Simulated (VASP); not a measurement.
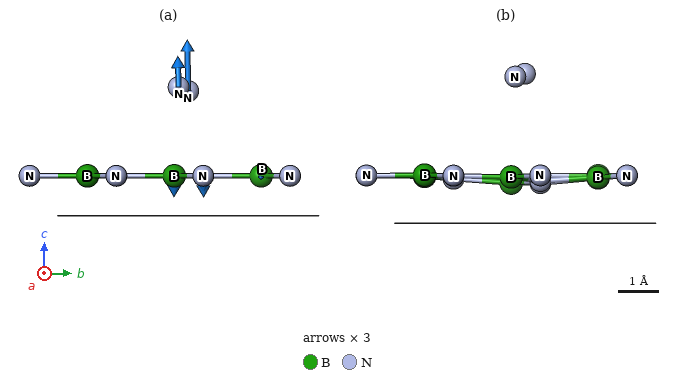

The structure of a slab of composition B9N11 before (left) and after (right) a relaxation, at one scale. The blue arrows give the displacements, 3 times their true length.

A ball-and-stick model of the cell of the calculation, outlined in the plane, without the vacuum (origin shifted), seen along the a axis.

The run lets the atoms move in a fixed cell.

Level of theory: Kohn-Sham DFT of a periodic cell, PBE with D3(BJ), VASP PAW PBE potentials, recommended (VASP).

Input file:
```
SYSTEM = B9N11
  ALGO = Fast
  EDIFF = 1E-6
  EDIFFG = -0.03
  ENCUT = 520
  GGA = PE
  IBRION = 2
  ISIF = 2
  ISMEAR = -1
  IVDW = 12
  LASPH = .True.
  LCHARG = .False.
  LREAL = Auto
  LWAVE = .False.
  NELM = 100
  NSW = 80
  PREC = Accurate
  SIGMA = 0.02
```

Run as
```bash
cat potpaw_PBE.64/B/POTCAR potpaw_PBE.64/N/POTCAR > POTCAR
mpirun -np 1 vasp_std > vasp.out
```

Summarise the run.

The run was cut off at its time limit before the relaxation converged, so the last structure is only a point on the way. The largest move relative to the layer's centre is that of an N atom, 0.43 Å along the normal (+c). Largest moves by element: N 0.43 Å, B 0.18 Å. The cell stays as it was. Among the contacts that change: N–N 1.154 → 1.115 Å, B–N 1.449 → 1.457 Å. The energy falls by 1.161 eV per cell of the calculation in 15 geometry steps. Largest force component: 4.2 eV/Å at the start, 0.5 eV/Å at the end. At step 1 the optimiser overshot: the energy rose above the start, and later steps came back.

Cost: the PBE+D3(BJ) relaxation behind this (20 atoms in its input) was stopped at its time limit after 65 min of wall time on one MPI rank of AMD EPYC 7571. The host was shared, so the time is rough.
